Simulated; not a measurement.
# SrAl4Bi2: one candidate structure, part 2 of 3

Where does SrAl4Bi2 go from the start given, YTi2Ga4 type (I4/mmm, No. 139)?

DFT PBE, scalar-relativistic, plane waves, PAW. The steps go on from the part before.

## (3) Coarse relaxation (candidate A)

input.yaml

```yaml
crystal:
  lattice:
    - [-3.5894124709, 3.5894124709, 2.9327082822]
    - [3.5894124709, -3.5894124709, 2.9327082822]
    - [3.5894124709, 3.5894124709, -2.9327082822]
  atoms:
    - { symbol: Sr, position: [0.0, 0.0, 0.0] }
    - { symbol: Al, position: [0.303, 0.303, 0.606] }
    - { symbol: Al, position: [0.303, 0.697, 0.0] }
    - { symbol: Al, position: [0.697, 0.697, 0.394] }
    - { symbol: Al, position: [0.697, 0.303, 0.0] }
    - { symbol: Bi, position: [0.75, 0.25, 0.5] }
    - { symbol: Bi, position: [0.25, 0.75, 0.5] }
basis:
  ecutwfc: 420
kpoints:
  mp_grid: { grid: [4, 4, 4] }
hamiltonian:
  xc: pbe
scf:
  occupations: { method: gaussian, width: 0.1 }
  lower_state_search: "off"
output:
  forces: true
  stress: true
  eigenvalues: true
relax:
  adjacent_minimum: "off"
  f_tol: 0.04
  max_steps: 70
  cell: { stress_tol: 0.4 }
```

Command:

```console
> dft run input.yaml --threads 1 --pin off --max-ram 2560MiB --backend cpu --events-out ev --progress --plain --runs-dir out
```

The log of the run:

```text
Warning: RAYON_NUM_THREADS=1 ignored (pool sized by the plan → 1); use --threads N
Engine: dft, aarch64-unknown-linux-gnu
Pseudopotentials: kind: paw
Pseudopotential: Sr, paw, valence charge 10, recommended cutoff 420 eV (normal), Sr.paw
Pseudopotential: Al, paw, valence charge 3, recommended cutoff 420 eV (normal), Al.paw
Pseudopotential: Bi, paw, valence charge 15, recommended cutoff 420 eV (normal), Bi.paw
Functional definition: PBE
  parameter kappa = 0.804
  parameter beta = 0.06672455060314922
  exchange = pbe_x(kappa = kappa, mu = beta*pi^2/3)
  correlation = pbe_c(beta = beta)
Crystal: 7 atoms, lattice volume = 151.139 Å³
Basis set: ecut = 420 eV, 2909 PW (Γ), exchange–correlation on 80×80×80 points (8 copies of the dense FFT grid, shifted against one another)
Bands: 33, of which v1, the nominal top of the filled ones, is band 26 counted from 1 (25 counted from 0)
Symmetry: 16 space group operations
Space group: I4/mmm (ITA 139), of the structure as read, at distance tolerance 5.3e-5 Å
k-points: 13 of 64
Non-local potential: Sr, projectors of the file, l = 0: 3, l = 1: 2, l = 2: 2
Non-local potential: Al, projectors of the file, l = 0: 2, l = 1: 2, l = 2: 1
Non-local potential: Bi, projectors of the file, l = 0: 2, l = 1: 2, l = 2: 2, l = 3: 2
PAW form: soft (Blöchl's): semilocal exchange-correlation on the pseudo side does not see the compensation charge
PAW one-centre angular grid: Sr, 110 points (default); XC on 64 Gauss nodes
PAW one-centre angular grid: Al, 110 points (default); XC on 64 Gauss nodes
PAW one-centre angular grid: Bi, 590 points (default); XC on 64 Gauss nodes
Initial density: superposition of atomic densities (neutral atoms: chi_scale 0, normalization atom), corrected by the library's trained network
Initial wavefunctions: pseudopotential atomic-orbital guess
Functional: x = pbe(κ = 0.804, μ = 0.2195149727645171), c = pbe(β = 0.06672455060314922)
SCF iter   1: F=—  HF=-30484.736316 eV  |F-HF|=—  |Δ(HF+E_count)|=         —  Δρ=2.50e-3  dr2=2.26e-2  ethr=1.77e-3  ⟨swp⟩=9.8  Hψ=2553  notcnv=0
preconditioner: auto → Kerker (q_TF=auto, 2.284 Å⁻¹)  [metal: Δε(μ)=0.058 eV  Ē_g=6.875 eV  σ=0.100 eV  W_gap=0.30  n_scr=34 (ndim 8)  ℏωp=14.8 eV  f_vac=0.000  D(μ)=5.12/eV (n_scr^D=46)]
SCF iter   2: F=—  HF=-30484.734621 eV  |F-HF|=—  |Δ(HF+E_count)|=   1.70e-3  Δρ=1.38e-3  dr2=5.71e-3  ethr=4.34e-5  ⟨swp⟩=1.8  Hψ=633  notcnv=0
SCF iter   3: F=—  HF=-30484.733976 eV  |F-HF|=—  |Δ(HF+E_count)|=   6.45e-4  Δρ=3.73e-4  dr2=4.98e-4  ethr=1.10e-5  ⟨swp⟩=2.0  Hψ=500  notcnv=0
SCF iter   4: F=—  HF=-30484.733892 eV  |F-HF|=—  |Δ(HF+E_count)|=   8.37e-5  Δρ=8.69e-5  dr2=1.97e-5  ethr=9.57e-7  ⟨swp⟩=2.0  Hψ=523  notcnv=0
SCF iter   5: F=—  HF=-30484.733909 eV  |F-HF|=—  |Δ(HF+E_count)|=   1.70e-5  Δρ=1.84e-5  dr2=6.50e-7  ethr=3.79e-8  ⟨swp⟩=2.0  Hψ=574  notcnv=0
SCF iter   6: F=-30484.733909 eV  HF=-30484.733909 eV  |F-HF|=9.19e-9  |Δ(HF+E_count)|=   3.84e-8  Δρ=4.42e-6  dr2=2.96e-8  ethr=1.92e-10  ⟨swp⟩=11.2  Hψ=2246  notcnv=0
SCF 1 converged in 6 iterations: F = -30484.733909 eV  dr2 = 2.96e-8
relax step   1: F+E_penalty+E_count = -30484.73390914 eV  Δ(F+E_penalty+E_count) = +0.000e0 eV  max|allowed force component| = 5.877e-1 eV/Å  Δτ_max = 0.0000 Å  P = +14.937 GPa  Ω = 151.139 Å³  (6 SCF iters, dr2 threshold 1.00e-7 eV, accepted)
Crystal: 7 atoms, lattice volume = 171.970 Å³
Basis set: ecut = 420 eV, 3347 PW (Γ), exchange–correlation on 80×80×80 points (8 copies of the dense FFT grid, shifted against one another)
Initial density: handed on by an earlier stage of this run
Initial wavefunctions: those handed on with the density
iter 1 solved again at ethr=6.16e-4 eV; its pass at ethr=3.10e-3 eV (dr2=3.20e-1 eV) is discarded
SCF iter   1: F=—  HF=-30486.188683 eV  |F-HF|=—  |Δ(HF+E_count)|=         —  Δρ=6.63e-3  dr2=3.31e-1  ethr=6.16e-4  ⟨swp⟩=1.0  Hψ=2854  notcnv=0
preconditioner: auto → Kerker (q_TF=auto, 2.235 Å⁻¹)  [metal: Δε(μ)=0.011 eV  Ē_g=6.509 eV  σ=0.100 eV  W_gap=0.06  n_scr=34 (ndim 8)  ℏωp=13.9 eV  f_vac=0.000  D(μ)=7.26/eV (n_scr^D=70)]
SCF iter   2: F=—  HF=-30486.128580 eV  |F-HF|=—  |Δ(HF+E_count)|=   6.01e-2  Δρ=4.17e-3  dr2=1.34e-1  ethr=6.16e-4  ⟨swp⟩=1.3  Hψ=435  notcnv=0
SCF iter   3: F=—  HF=-30486.088809 eV  |F-HF|=—  |Δ(HF+E_count)|=   3.98e-2  Δρ=7.96e-4  dr2=2.40e-3  ethr=2.57e-4  ⟨swp⟩=3.1  Hψ=683  notcnv=0  defer=1
SCF iter   4: F=—  HF=-30486.088374 eV  |F-HF|=—  |Δ(HF+E_count)|=   4.36e-4  Δρ=2.66e-4  dr2=1.86e-4  ethr=4.61e-6  ⟨swp⟩=2.0  Hψ=575  notcnv=0  defer=1
SCF iter   5: F=—  HF=-30486.088240 eV  |F-HF|=—  |Δ(HF+E_count)|=   1.34e-4  Δρ=4.91e-5  dr2=6.47e-6  ethr=3.58e-7  ⟨swp⟩=2.3  Hψ=614  notcnv=0  defer=1
SCF iter   6: F=-30486.088240 eV  HF=-30486.088240 eV  |F-HF|=1.82e-8  |Δ(HF+E_count)|=   6.17e-8  Δρ=8.52e-6  dr2=1.70e-7  ethr=1.35e-9  ⟨swp⟩=9.9  Hψ=2302  notcnv=0
SCF 2 converged in 6 iterations: F = -30486.088240 eV  dr2 = 1.70e-7
relax step   2: F+E_penalty+E_count = -30486.08823994 eV  Δ(F+E_penalty+E_count) = -1.354e0 eV  max|allowed force component| = 2.635e-1 eV/Å  Δτ_max = 0.0737 Å  P = +4.298 GPa  Ω = 171.970 Å³  energy of the carried Pulay correction = -4.963e-3 eV  (6 SCF iters, dr2 threshold 7.00e-7 eV, accepted)
Crystal: 7 atoms, lattice volume = 182.462 Å³
Basis set: ecut = 420 eV, 3611 PW (Γ), exchange–correlation on 80×80×80 points (8 copies of the dense FFT grid, shifted against one another)
iter 1 solved again at ethr=1.34e-4 eV; its pass at ethr=3.10e-3 eV (dr2=6.98e-2 eV) is discarded
SCF iter   1: F=—  HF=-30486.333538 eV  |F-HF|=—  |Δ(HF+E_count)|=         —  Δρ=2.99e-3  dr2=7.06e-2  ethr=1.34e-4  ⟨swp⟩=1.1  Hψ=2774  notcnv=0
preconditioner: auto → Kerker (q_TF=auto, 2.213 Å⁻¹)  [metal: Δε(μ)=0.054 eV  Ē_g=6.264 eV  σ=0.100 eV  W_gap=0.29  n_scr=34 (ndim 8)  ℏωp=13.5 eV  f_vac=0.000  D(μ)=8.80/eV (n_scr^D=70)]
SCF iter   2: F=—  HF=-30486.321357 eV  |F-HF|=—  |Δ(HF+E_count)|=   1.22e-2  Δρ=1.86e-3  dr2=2.79e-2  ethr=1.34e-4  ⟨swp⟩=1.1  Hψ=430  notcnv=0
SCF iter   3: F=—  HF=-30486.313381 eV  |F-HF|=—  |Δ(HF+E_count)|=   7.98e-3  Δρ=3.91e-4  dr2=6.26e-4  ethr=5.37e-5  ⟨swp⟩=2.1  Hψ=537  notcnv=0
SCF iter   4: F=—  HF=-30486.313235 eV  |F-HF|=—  |Δ(HF+E_count)|=   1.46e-4  Δρ=1.25e-4  dr2=4.55e-5  ethr=1.20e-6  ⟨swp⟩=2.1  Hψ=574  notcnv=0
SCF iter   5: F=—  HF=-30486.313230 eV  |F-HF|=—  |Δ(HF+E_count)|=   4.71e-6  Δρ=2.38e-5  dr2=1.43e-6  ethr=8.75e-8  ⟨swp⟩=2.8  Hψ=766  notcnv=0
SCF iter   6: F=-30486.313230 eV  HF=-30486.313230 eV  |F-HF|=1.08e-8  |Δ(HF+E_count)|=   1.08e-7  Δρ=4.84e-6  dr2=6.46e-8  ethr=1.35e-9  ⟨swp⟩=8.7  Hψ=2232  notcnv=0
SCF 3 converged in 6 iterations: F = -30486.313230 eV  dr2 = 6.46e-8
relax step   3: F+E_penalty+E_count = -30486.31323048 eV  Δ(F+E_penalty+E_count) = -2.250e-1 eV  max|allowed force component| = 1.158e-1 eV/Å  Δτ_max = 0.0527 Å  P = +0.967 GPa  Ω = 182.462 Å³  energy of the carried Pulay correction = -7.230e-3 eV  (6 SCF iters, dr2 threshold 7.00e-7 eV, accepted)
Crystal: 7 atoms, lattice volume = 186.157 Å³
Basis set: ecut = 420 eV, 3663 PW (Γ), exchange–correlation on 80×80×80 points (8 copies of the dense FFT grid, shifted against one another)
iter 1 solved again at ethr=3.55e-5 eV; its pass at ethr=3.10e-3 eV (dr2=1.84e-2 eV) is discarded
SCF iter   1: F=—  HF=-30486.346621 eV  |F-HF|=—  |Δ(HF+E_count)|=         —  Δρ=1.55e-3  dr2=1.86e-2  ethr=3.55e-5  ⟨swp⟩=1.4  Hψ=2311  notcnv=0
preconditioner: auto → Kerker (q_TF=auto, 2.206 Å⁻¹)  [metal: Δε(μ)=0.014 eV  Ē_g=6.160 eV  σ=0.100 eV  W_gap=0.08  n_scr=34 (ndim 8)  ℏωp=13.3 eV  f_vac=0.000  D(μ)=8.78/eV (n_scr^D=70)]
SCF iter   2: F=—  HF=-30486.343670 eV  |F-HF|=—  |Δ(HF+E_count)|=   2.95e-3  Δρ=9.78e-4  dr2=7.52e-3  ethr=3.55e-5  ⟨swp⟩=1.0  Hψ=429  notcnv=0
SCF iter   3: F=—  HF=-30486.341787 eV  |F-HF|=—  |Δ(HF+E_count)|=   1.88e-3  Δρ=1.95e-4  dr2=1.05e-4  ethr=1.45e-5  ⟨swp⟩=2.0  Hψ=550  notcnv=0
SCF iter   4: F=—  HF=-30486.341840 eV  |F-HF|=—  |Δ(HF+E_count)|=   5.32e-5  Δρ=5.65e-5  dr2=8.36e-6  ethr=2.01e-7  ⟨swp⟩=2.1  Hψ=627  notcnv=0
SCF iter   5: F=-30486.341839 eV  HF=-30486.341839 eV  |F-HF|=2.71e-8  |Δ(HF+E_count)|=   7.16e-7  Δρ=8.65e-6  dr2=1.90e-7  ethr=1.35e-9  ⟨swp⟩=9.0  Hψ=2271  notcnv=0
SCF 4 converged in 5 iterations: F = -30486.341839 eV  dr2 = 1.90e-7
relax step   4: F+E_penalty+E_count = -30486.34183907 eV  Δ(F+E_penalty+E_count) = -2.861e-2 eV  max|allowed force component| = 4.661e-2 eV/Å  Δτ_max = 0.0337 Å  P = +0.074 GPa  Ω = 186.157 Å³  energy of the carried Pulay correction = -7.995e-3 eV  (5 SCF iters, dr2 threshold 7.00e-7 eV, accepted)
Crystal: 7 atoms, lattice volume = 186.058 Å³
iter 1 solved again at ethr=2.53e-5 eV; its pass at ethr=3.10e-3 eV (dr2=1.31e-2 eV) is discarded
SCF iter   1: F=—  HF=-30486.347718 eV  |F-HF|=—  |Δ(HF+E_count)|=         —  Δρ=1.27e-3  dr2=1.38e-2  ethr=2.53e-5  ⟨swp⟩=1.2  Hψ=1942  notcnv=0
preconditioner: auto → Kerker (q_TF=auto, 2.206 Å⁻¹)  [metal: Δε(μ)=0.094 eV  Ē_g=6.152 eV  σ=0.100 eV  W_gap=0.49  n_scr=34 (ndim 8)  ℏωp=13.3 eV  f_vac=0.000  D(μ)=7.59/eV (n_scr^D=70)]
SCF iter   2: F=—  HF=-30486.345561 eV  |F-HF|=—  |Δ(HF+E_count)|=   2.16e-3  Δρ=7.89e-4  dr2=5.48e-3  ethr=2.53e-5  ⟨swp⟩=1.0  Hψ=429  notcnv=0
SCF iter   3: F=—  HF=-30486.344275 eV  |F-HF|=—  |Δ(HF+E_count)|=   1.29e-3  Δρ=1.43e-4  dr2=4.62e-5  ethr=1.05e-5  ⟨swp⟩=2.0  Hψ=544  notcnv=0
SCF iter   4: F=—  HF=-30486.344328 eV  |F-HF|=—  |Δ(HF+E_count)|=   5.23e-5  Δρ=5.20e-5  dr2=7.55e-6  ethr=8.89e-8  ⟨swp⟩=2.2  Hψ=687  notcnv=0
SCF iter   5: F=—  HF=-30486.344327 eV  |F-HF|=—  |Δ(HF+E_count)|=   2.39e-7  Δρ=7.98e-6  dr2=1.52e-7  ethr=1.45e-8  ⟨swp⟩=2.0  Hψ=521  notcnv=0
SCF iter   6: F=-30486.344327 eV  HF=-30486.344327 eV  |F-HF|=2.22e-10  |Δ(HF+E_count)|=   2.94e-8  Δρ=2.84e-6  dr2=1.37e-8  ethr=2.61e-10  ⟨swp⟩=7.0  Hψ=1856  notcnv=0
SCF 5 converged in 6 iterations: F = -30486.344327 eV  dr2 = 1.37e-8
relax step   5: F+E_penalty+E_count = -30486.34432736 eV  Δ(F+E_penalty+E_count) = -2.488e-3 eV  max|allowed force component| = 1.924e-2 eV/Å  Δτ_max = 0.0253 Å  P = +0.179 GPa  Ω = 186.058 Å³  energy of the carried Pulay correction = -7.974e-3 eV  (6 SCF iters, dr2 threshold 1.36e-7 eV, accepted)
Basis set: ecut = 420 eV, 3663 PW (Γ), exchange–correlation on 90×90×90 points (8 copies of the dense FFT grid, shifted against one another)
Initial wavefunctions: pseudopotential atomic-orbital guess (no wavefunctions were taken with the density)
iter 1 solved again at ethr=1.12e-6 eV; its pass at ethr=3.10e-3 eV (dr2=5.81e-4 eV) is discarded
SCF iter   1: F=—  HF=-30486.351705 eV  |F-HF|=—  |Δ(HF+E_count)|=         —  Δρ=9.73e-4  dr2=5.14e-5  ethr=1.12e-6  ⟨swp⟩=3.0  Hψ=3538  notcnv=0
preconditioner: auto → Kerker (q_TF=auto, 2.206 Å⁻¹)  [metal: Δε(μ)=0.073 eV  Ē_g=6.150 eV  σ=0.100 eV  W_gap=0.39  n_scr=34 (ndim 8)  ℏωp=13.3 eV  f_vac=0.000  D(μ)=8.07/eV (n_scr^D=70)]
SCF iter   2: F=—  HF=-30486.357927 eV  |F-HF|=—  |Δ(HF+E_count)|=   6.22e-3  Δρ=4.93e-4  dr2=1.21e-5  ethr=9.88e-8  ⟨swp⟩=2.0  Hψ=550  notcnv=0
SCF iter   3: F=—  HF=-30486.359964 eV  |F-HF|=—  |Δ(HF+E_count)|=   2.04e-3  Δρ=1.69e-5  dr2=3.59e-8  ethr=2.34e-8  ⟨swp⟩=2.0  Hψ=563  notcnv=0
SCF iter   4: F=—  HF=-30486.359985 eV  |F-HF|=—  |Δ(HF+E_count)|=   2.13e-5  Δρ=1.59e-6  dr2=3.51e-9  ethr=8.62e-12  ⟨swp⟩=8.7  Hψ=2296  notcnv=0
SCF iter   5: F=-30486.359985 eV  HF=-30486.359985 eV  |F-HF|=1.89e-10  |Δ(HF+E_count)|=   4.02e-9  Δρ=3.95e-7  dr2=6.15e-10  ethr=6.75e-12  ⟨swp⟩=3.0  Hψ=1485  notcnv=0
SCF 6 converged in 5 iterations: F = -30486.359985 eV  dr2 = 6.15e-10
relax step   6: F+E_penalty+E_count = -30486.35998542 eV  Δ(F+E_penalty+E_count) = -1.566e-2 eV  max|allowed force component| = 1.924e-2 eV/Å  Δτ_max = 0.0000 Å  P = +0.268 GPa  Ω = 186.058 Å³  stress off target by 3.07e-1 GPa  SCF on the basis re-selected at this cell (its energy is not comparable with the rows above)  (5 SCF iters)
basis re-selected at this cell: Δ(F+E_penalty+E_count) = -1.566e-2 eV, ΔP = +0.089 GPa vs the last step (what re-selecting the basis moved, of the pressure what is left beyond the Pulay correction that the steps carried, after the strain that the cell walked since its last selection, with what the two solves' SCF thresholds leave and, on support functions, any second-order correction that the steps lacked; it is no measure of the basis error at this ecutwfc). The dense FFT grid was sized anew with the basis: this SCF ran on 45×45×45 points, the steps before it on 40×40×40, so part of this shift can come from that change (see relax.cell in the input reference). This SCF's stress stands 3.07e-1 GPa from its target on what of the cell is left free (relax.cell.stress_tol is 4.00e-1 GPa) and its largest allowed force component is 1.92e-2 eV/Å (relax.f_tol is 4.00e-2 eV/Å): within both
SCF converged after 5 iterations
Free energy (F): -30486.359985 eV
Harris-Foulkes:  -30486.359985 eV  (|F-HF|=1.89e-10)
Internal energy: -30486.319640 eV  (E = F + TS)
E sigma→0 (E₀):  -30486.339813 eV
Entropy (-TS):   -0.040345 eV (-5.764 meV/atom)
Fermi energy:    8.103369 eV
--- Per-component energies (eV) ---
  E_band       = -324.525750
  E_kinetic    = 930.125721
  E_local      = -4416.260394  (includes V_loc(G=0)·N_el)
  E_nonlocal   = 1365.401184
  E_hartree    = 1491.506843
  E_xc         = -630.150369
  E_vxc        = -560.107227  (∫ρ·V_xc dr)
  E_paw        = -25889.654022  (= ΣΔE_a)
  E_vpaw       = -626.697894  (= ΣTr[D̂ρ^β])
  E_aug_tail   = -0.000877  (compensation charges beyond the density's cutoff)
  E_ewald      = -3337.287726
  E_smearing   = -0.040345  (= −TS)
  E_closure    = -0.000000  (closes the sum)
  Σ components = -30486.359985   (vs F -30486.359985, Δ=0.00e0)
--- Forces (eV/Å), atoms counted from 1 ---
  atom   1  Sr    -0.00000000     0.00000000     0.00000000
  atom   2  Al    -0.01923980    -0.01923980     0.00000000
  atom   3  Al     0.01923980    -0.01923980     0.00000000
  atom   4  Al     0.01923980     0.01923980     0.00000000
  atom   5  Al    -0.01923980     0.01923980     0.00000000
  atom   6  Bi     0.00000000     0.00000000     0.00000000
  atom   7  Bi     0.00000000     0.00000000     0.00000000
  max |Σ_I F_I| component: 6.94e-18 eV/Å
--- Stress (GPa, compression-positive) ---
        0.248656       0.000000       0.000000
        0.000000       0.248656       0.000000
        0.000000       0.000000       0.307088
  P = ⅓ Tr σ = 0.2681 GPa (2.681 kbar)
--- Band table (eV; the first three rows and the last of 13) ---
  k-point 0: bands = ["-27.7591", "-15.0396", "-14.9002", "-14.9002", "-14.8104", "-14.8049", "-14.7937", "-14.7918", "-14.7757", "-14.7757", "-14.6809", "-9.7836", "-9.7836", "-9.7629", "-4.3330", "-1.6309", "1.9921", "3.0509", "3.2887", "3.2887", "4.3147", "5.1112", "5.1112", "5.9887", "5.9887", "6.9041", "8.0314", "9.1461", "9.6734", "9.6734", "11.2313", "11.9257", "12.0385"]
  k-point 1: bands = ["-27.7590", "-15.0394", "-14.9002", "-14.8998", "-14.8097", "-14.8052", "-14.7941", "-14.7917", "-14.7758", "-14.7757", "-14.6811", "-9.7874", "-9.7833", "-9.7636", "-4.2371", "-1.6806", "1.1416", "2.5958", "3.4583", "3.8261", "4.8493", "5.0434", "5.7680", "6.1095", "6.1862", "7.6435", "8.2299", "8.5284", "9.2830", "10.1595", "10.7903", "11.4725", "11.5470"]
  k-point 2: bands = ["-27.7590", "-15.0393", "-14.9002", "-14.8993", "-14.8090", "-14.8055", "-14.7946", "-14.7915", "-14.7759", "-14.7757", "-14.6813", "-9.7911", "-9.7830", "-9.7643", "-4.1321", "-1.7280", "0.5668", "2.3860", "3.9074", "4.1371", "4.2619", "4.9836", "6.2149", "6.9715", "7.4988", "7.6525", "8.5551", "8.9317", "8.9448", "9.2586", "9.4386", "10.5114", "11.5150"]
  k-point 12: bands = ["-27.7590", "-15.0390", "-14.8994", "-14.8994", "-14.8076", "-14.8057", "-14.7955", "-14.7913", "-14.7759", "-14.7759", "-14.6818", "-9.7881", "-9.7881", "-9.7658", "-4.0043", "-1.8089", "1.1407", "1.5759", "1.5759", "3.8286", "6.9610", "6.9610", "7.0757", "7.1386", "8.0029", "8.0029", "8.4631", "8.5227", "8.8139", "10.0213", "10.0213", "11.0394", "11.1112"]
--- Relaxed structure (5 steps of the walk, 5 accepted, 1 SCFs on fresh bases) ---
  F+E_penalty+E_count = -30486.35998542 eV   max|allowed force component| = 1.924e-2 eV/Å   (the final SCF, on the basis selected at the relaxed cell)
  cell:  # Å, volume = 186.0576 Å³
    - [-3.820449218999045, 3.820449218999045, 3.1868283422939685]
    - [3.820449218999045, -3.820449218999045, 3.1868283422939685]
    - [3.820449218999045, 3.820449218999045, -3.1868283422939685]
  atoms:
    - { symbol: Sr, position: [-1.3808256444995351e-19, 2.071238466749302e-19, 6.904128222497664e-20] }
    - { symbol: Al, position: [0.32126183232937405, 0.32126183232937405, 0.6425236646587481] }
    - { symbol: Al, position: [0.3212618323293741, 0.6787381676706259, 0.0] }
    - { symbol: Al, position: [0.6787381676706259, 0.6787381676706259, 0.3574763353412519] }
    - { symbol: Al, position: [0.6787381676706259, 0.3212618323293741, 0.0] }
    - { symbol: Bi, position: [0.75, 0.25000000000000006, 0.5] }
    - { symbol: Bi, position: [0.25000000000000006, 0.75, 0.5] }
```

Wall time 21 s (1 thread of Arm Neoverse V2, shared host); peak memory 0.45 GiB.

The steps of the relaxation:

| step | energy from step 1 (eV/cell) | largest force component (eV/Å) | pressure (GPa) | volume (Å³) |
| --- | --- | --- | --- | --- |
| 1 | 0.0000 | 0.5877 | 14.94 | 151.14 |
| 2 | -1.3543 | 0.2635 | 4.30 | 171.97 |
| 3 | -1.5793 | 0.1158 | 0.97 | 182.46 |
| 4 | -1.6079 | 0.0466 | 0.07 | 186.16 |
| 5 | -1.6104 | 0.0192 | 0.18 | 186.06 |
| 6 | -1.6261 | 0.0192 | 0.27 | 186.06 |

Step 1 is the start. Step 6 repeats the geometry before it on a plane-wave basis chosen anew for that cell, so its energy need not be comparable with the rows above.

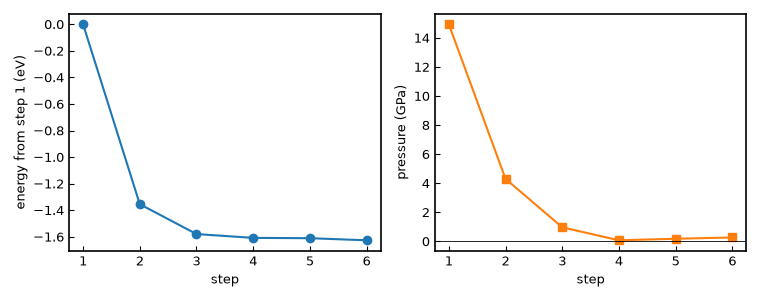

Energy and pressure along the relaxation.

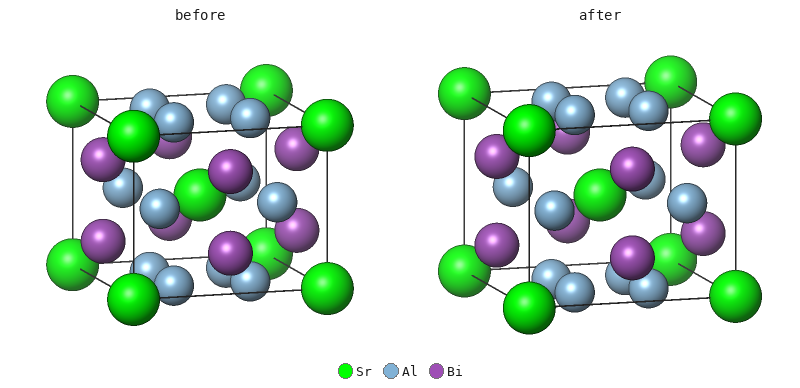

The structure before (left) and after (right) the relaxation, drawn at the same scale.

Lengths and angles in the start's conventional setting:

|  | before | after | change |
| --- | --- | --- | --- |
| a (Å) | 7.179 | 7.641 | +6.4 % |
| b (Å) | 7.179 | 7.641 | +6.4 % |
| c (Å) | 5.865 | 6.374 | +8.7 % |
| volume (Å³/atom) | 21.59 | 26.58 | +23.1 % |
| shortest distance (Å) | 2.828 | 2.731 | -3.4 % |
| space group (0.01 Å) | I4/mmm | I4/mmm | same |

The run keeps the 16 symmetry operations of the start, so it could not have lowered the symmetry.

(Continued in part 3 of 3.)
